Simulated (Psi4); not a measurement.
# SiNH5 (SMILES [SiH3]N): SVWN5/def2-TZVP

What is the energy change on altering one bond length of SiNH5 at SVWN5/def2-TZVP? 

Program for the calculation: Psi4 1.11.

**1. Starting point**

SiNH5: 7 atoms, total charge 0, spin state singlet. SMILES: `[SiH3]N`. The shape is that of a PBE0-D4/def2-TZVP optimisation.

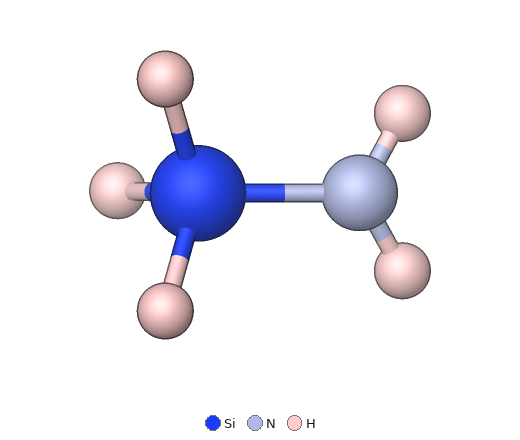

The structure, seen from a chosen angle (silicon blue, nitrogen light blue, hydrogen pink).

**2. A single-point energy at SVWN5/def2-TZVP**

calc.py

```python
import psi4

psi4.set_memory('2200 MB')
psi4.set_num_threads(1)
psi4.core.set_output_file('h5nsi.out', False)

geom = psi4.geometry("""
0 1
Si    -0.78047579    -0.55312284    -0.79812583
N      1.15605885     0.65889081     1.51419975
H     -0.03461978    -3.22449638    -1.23461477
H     -3.42639472    -0.41024064     0.13027772
H     -0.69528693     0.76104940    -3.29562567
H      0.73997896     2.33991558     2.30448321
H      3.04075831     0.42804186     1.37936779
units au
symmetry c1
no_reorient
no_com
""")

options = {'basis': 'def2-TZVP', 'puream': True, 'e_convergence': 1e-09, 'd_convergence': 1e-08, 'scf_type': 'pk', 'dft_radial_points': 99, 'dft_spherical_points': 590}
psi4.set_options(options)

result, w = psi4.energy('scf', dft_functional={"name": "SVWN5", "x_functionals": {"LDA_X": {}}, "c_functionals": {"LDA_C_VWN": {}}}, return_wfn=True)
psi4.oeprop(w, 'DIPOLE', 'MULLIKEN_CHARGES', 'LOWDIN_CHARGES', title='SCF')
print(f'scf energy: {result:.10f} Eh')
for k, v in sorted(psi4.core.scalar_variables().items()):
    print(f'{k:45s} {v:18.10f}')
```

Run with:

```bash
$ python calc.py
```

h5nsi.out:

```text
=> Loading Basis Set <=

    Name: DEF2-TZVP
    Role: ORBITAL
    Keyword: BASIS

         ---------------------------------------------------------
                                   SCF
                              RKS Reference
                        1 Threads,   2098 MiB Core
         ---------------------------------------------------------

  ==> Geometry <==

    Molecular point group: c1
    Full point group: C1

    Geometry (in Bohr), charge = 0, multiplicity = 1:

       Center              X                  Y                   Z               Mass
    ------------   -----------------  -----------------  -----------------  -----------------
         SI          -0.780475790000    -0.553122840000    -0.798125830000    27.976926534650
         N            1.156058850000     0.658890810000     1.514199750000    14.003074004430
         H           -0.034619780000    -3.224496380000    -1.234614770000     1.007825032230
         H           -3.426394720000    -0.410240640000     0.130277720000     1.007825032230
         H           -0.695286930000     0.761049400000    -3.295625670000     1.007825032230
         H            0.739978960000     2.339915580000     2.304483210000     1.007825032230
         H            3.040758310000     0.428041860000     1.379367790000     1.007825032230

  Running in c1 symmetry.

  Rotational constants: A =      2.24101  B =      0.41936  C =      0.40669 [cm^-1]
  Rotational constants: A =  67183.66597  B =  12572.18643  C =  12192.33618 [MHz]
  Nuclear repulsion =   64.839844746649220

  Charge       = 0
  Multiplicity = 1
  Electrons    = 26
  Nalpha       = 13
  Nbeta        = 13

  ==> Algorithm <==

  SCF Algorithm Type is PK.
  DIIS enabled.
  MOM disabled.
  Fractional occupation disabled.
  Guess Type is SAD.
  Energy threshold   = 1.00e-09
  Density threshold  = 1.00e-08
  Integral threshold = 1.00e-12

  ==> Primary Basis <==

  Basis Set: DEF2-TZVP
    Blend: DEF2-TZVP
    Number of shells: 44
    Number of basis functions: 98
    Number of Cartesian functions: 108
    Spherical Harmonics?: true
    Max angular momentum: 3

  ==> DFT Potential <==

   => LibXC <=

    Version 7.1.2

   => Composite Functional: SVWN5 <=

    Slater exchange
    Vosko, Wilk & Nusair (VWN5)

    Deriv               =              1
    GGA                 =          FALSE
    Meta                =          FALSE

    Exchange Hybrid     =          FALSE
    MP2 Hybrid          =          FALSE

   => Exchange Functionals <=

    1.0000         XC_LDA_X

   => Correlation Functionals <=

    1.0000     XC_LDA_C_VWN

   => LibXC Density Thresholds  <==

    XC_LDA_C_VWN:  1.00E-15
    XC_LDA_X:  1.00E-15

   => Molecular Quadrature <=

    Radial Scheme          =       TREUTLER
    Pruning Scheme         =           NONE
    Nuclear Scheme         =       TREUTLER

    Blocking Scheme        =         OCTREE
    BS radius alpha        =              1
    Pruning alpha          =              1
    Radial Points          =             99
    Spherical Points       =            590
    Total Points           =         391007
    Total Blocks           =           2831
    Max Points             =            256
    Max Functions          =             97
    Weights Tolerance      =       1.00E-15

  ==> Integral Setup <==

  Using in-core PK algorithm.
   Calculation information:
      Number of atoms:                   7
      Number of AO shells:              44
      Number of primitives:             77
      Number of atomic orbitals:       108
      Number of basis functions:        98

      Integral cutoff                 1.00e-12
      Number of threads:                 1

  Performing in-core PK
  Using 23537052 doubles for integral storage.
  We computed 477244 shell quartets total.
  Whereas there are 490545 unique shell quartets.

  ==> DiskJK: Disk-Based J/K Matrices <==

    J tasked:                  Yes
    K tasked:                   No
    wK tasked:                  No
    Memory [MiB]:             1334
    Schwarz Cutoff:          1E-12

  Cached 100.0% of DFT collocation blocks in 0.234 [GiB].

  Minimum eigenvalue in the overlap matrix is 2.1462373219E-03.
  Reciprocal condition number of the overlap matrix is 3.4334056618E-04.
    Using symmetric orthogonalization.

  ==> Pre-Iterations <==

  SCF Guess: Superposition of Atomic Densities via on-the-fly atomic UHF (no occupation information).

   -------------------------
    Irrep   Nso     Nmo
   -------------------------
     A         98      98
   -------------------------
    Total      98      98
   -------------------------

  ==> Iterations <==

                        Total Energy        Delta E     RMS |[F,P]|

   @RKS iter SAD:  -345.24828898726940   -3.45248e+02   0.00000e+00
   @RKS iter   1:  -345.22217523587807    2.61138e-02   1.03654e-02 DIIS/ADIIS
   @RKS iter   2:  -343.83108929905990    1.39109e+00   1.75887e-02 DIIS/ADIIS
   @RKS iter   3:  -345.62008118542673   -1.78899e+00   2.11709e-03 DIIS/ADIIS
   @RKS iter   4:  -345.64141184154619   -2.13307e-02   9.81478e-04 DIIS/ADIIS
   @RKS iter   5:  -345.64581605788851   -4.40422e-03   1.85814e-04 DIIS/ADIIS
   @RKS iter   6:  -345.64600501072618   -1.88953e-04   3.05099e-05 DIIS
   @RKS iter   7:  -345.64601113187530   -6.12115e-06   4.86110e-06 DIIS
   @RKS iter   8:  -345.64601128799467   -1.56119e-07   7.58960e-07 DIIS
   @RKS iter   9:  -345.64601129107905   -3.08438e-09   2.09130e-07 DIIS
   @RKS iter  10:  -345.64601129131898   -2.39936e-10   2.40825e-08 DIIS
   @RKS iter  11:  -345.64601129132421   -5.22959e-12   6.30171e-09 DIIS
  Energy and wave function converged.

  ==> Post-Iterations <==

   Electrons on quadrature grid:
      Ntotal   =   26.0000002270 ; deviation = 2.270e-07

    Orbital Energies [Eh]
    ---------------------

    Doubly Occupied:

       1A    -65.102187     2A    -13.842084     3A     -5.009835
       4A     -3.449945     5A     -3.449365     6A     -3.448824
       7A     -0.771048     8A     -0.488706     9A     -0.448216
      10A     -0.360029    11A     -0.307885    12A     -0.298120
      13A     -0.223951

    Virtual:

      14A     -0.023675    15A      0.025584    16A      0.042609
      17A      0.047228    18A      0.051898    19A      0.065073
      20A      0.143638    21A      0.157579    22A      0.170196
      23A      0.191956    24A      0.210603    25A      0.249762
      26A      0.265893    27A      0.297620    28A      0.309104
      29A      0.383988    30A      0.390227    31A      0.415692
      32A      0.440210    33A      0.457225    34A      0.482935
      35A      0.554174    36A      0.567358    37A      0.574067
      38A      0.809786    39A      0.845221    40A      0.846154
      41A      0.885587    42A      0.925183    43A      0.944408
      44A      0.964834    45A      0.985505    46A      1.029803
      47A      1.054821    48A      1.080646    49A      1.186802
      50A      1.199322    51A      1.215624    52A      1.312426
      53A      1.322463    54A      1.422973    55A      1.434500
      56A      1.476063    57A      1.550883    58A      1.628678
      59A      1.776194    60A      1.795832    61A      1.814101
      62A      1.822833    63A      1.844625    64A      1.877007
      65A      1.957529    66A      1.965412    67A      2.037204
      68A      2.147178    69A      2.185979    70A      2.210178
      71A      2.326435    72A      2.353639    73A      2.363482
      74A      2.444640    75A      2.481965    76A      2.534943
      77A      2.726624    78A      2.761434    79A      2.762496
      80A      3.082594    81A      3.176299    82A      4.014742
      83A      4.022789    84A      4.187393    85A      4.222599
      86A      4.327183    87A      4.579627    88A      4.610368
      89A      4.716548    90A      4.869394    91A      4.920598
      92A      5.221345    93A      5.581455    94A      6.003673
      95A      6.040696    96A      6.397032    97A     10.955762
      98A     31.530148

    Final Occupation by Irrep:
              A
    DOCC [    13 ]
    NA   [    13 ]
    NB   [    13 ]

  @RKS Final Energy:  -345.64601129132421

   => Energetics <=

    Nuclear Repulsion Energy =             64.8398447466492200
    One-Electron Energy =                -607.5114166721368747
    Two-Electron Energy =                 225.0282858338476899
    DFT Exchange-Correlation Energy =     -28.0027251996841962
    Empirical Dispersion Energy =           0.0000000000000000
    VV10 Nonlocal Energy =                  0.0000000000000000
    Total Energy =                       -345.6460112913242142

Computation Completed

Properties will be evaluated at   0.000000,   0.000000,   0.000000 [a0]

Properties computed using the SCF density matrix

 Multipole Moments:

 ------------------------------------------------------------------------------------
     Multipole            Electronic (a.u.)      Nuclear  (a.u.)        Total (a.u.)
 ------------------------------------------------------------------------------------

 L = 1.  Multiply by 2.5417464519 to convert [e a0] to [Debye]
 Dipole X            :          3.5804101           -3.2098133            0.3705969
 Dipole Y            :          3.6203061           -3.2372143            0.3830918
 Dipole Z            :          1.4204194           -1.2904751            0.1299443
 Magnitude           :                                                    0.5486227

 ------------------------------------------------------------------------------------

	total time  =         18 seconds =       0.30 minutes

Properties will be evaluated at   0.000000,   0.000000,   0.000000 [a0]

Properties computed using the SCF density matrix

 Multipole Moments:

 ------------------------------------------------------------------------------------
     Multipole            Electronic (a.u.)      Nuclear  (a.u.)        Total (a.u.)
 ------------------------------------------------------------------------------------

 L = 1.  Multiply by 2.5417464519 to convert [e a0] to [Debye]
 Dipole X            :          3.5804101           -3.2098133            0.3705969
 Dipole Y            :          3.6203061           -3.2372143            0.3830918
 Dipole Z            :          1.4204194           -1.2904751            0.1299443
 Magnitude           :                                                    0.5486227

 ------------------------------------------------------------------------------------
  Mulliken Charges: (a.u.)
   Center  Symbol    Alpha    Beta     Spin     Total
       1    SI     6.91833  6.91833  0.00000  0.16334
       2     N     3.79909  3.79909  0.00000 -0.59819
       3     H     0.50721  0.50721  0.00000 -0.01442
       4     H     0.50722  0.50722  0.00000 -0.01444
       5     H     0.51778  0.51778  0.00000 -0.03555
       6     H     0.37519  0.37519  0.00000  0.24962
       7     H     0.37518  0.37518  0.00000  0.24963

   Total alpha = 13.00000, Total beta = 13.00000, Total charge =  0.00000

  Lowdin Charges: (a.u.)
   Center  Symbol    Alpha    Beta     Spin     Total
       1    SI     6.96864  6.96864  0.00000  0.06271
       2     N     3.64426  3.64426  0.00000 -0.28852
       3     H     0.51369  0.51369  0.00000 -0.02738
       4     H     0.51369  0.51369  0.00000 -0.02739
       5     H     0.52165  0.52165  0.00000 -0.04331
       6     H     0.41903  0.41903  0.00000  0.16193
       7     H     0.41903  0.41903  0.00000  0.16195

  Total alpha = 13.00000, Total beta = 13.00000, Total charge = -0.00000
```

On the terminal:

```text
scf energy: -345.6460112913 Eh
CURRENT ENERGY                                   -345.6460112913
CURRENT REFERENCE ENERGY                         -345.6460112913
DD SOLVATION ENERGY                                 0.0000000000
DFT FUNCTIONAL TOTAL ENERGY                      -345.6460112913
DFT TOTAL ENERGY                                 -345.6460112913
DFT VV10 ENERGY                                     0.0000000000
DFT XC ENERGY                                     -28.0027251997
GRID ELECTRONS ALPHA                               13.0000001135
GRID ELECTRONS BETA                                13.0000001135
GRID ELECTRONS TOTAL                               26.0000002270
NUCLEAR REPULSION ENERGY                           64.8398447466
ONE-ELECTRON ENERGY                              -607.5114166721
PCM POLARIZATION ENERGY                             0.0000000000
PE ENERGY                                           0.0000000000
SCF ITERATION ENERGY                             -345.6460112913
SCF ITERATIONS                                     11.0000000000
SCF TOTAL ENERGY                                 -345.6460112913
TWO-ELECTRON ENERGY                               225.0282858338
XC GRID RADIAL POINTS                              99.0000000000
XC GRID SPHERICAL POINTS                          590.0000000000
XC GRID TOTAL POINTS                           391007.0000000000
```

Wall time 20 s (1 thread of Intel Xeon at 2.50GHz (Skylake/Cascade Lake), shared host); peak memory 0.66 GiB.

(Continued in part 2 of 2.)
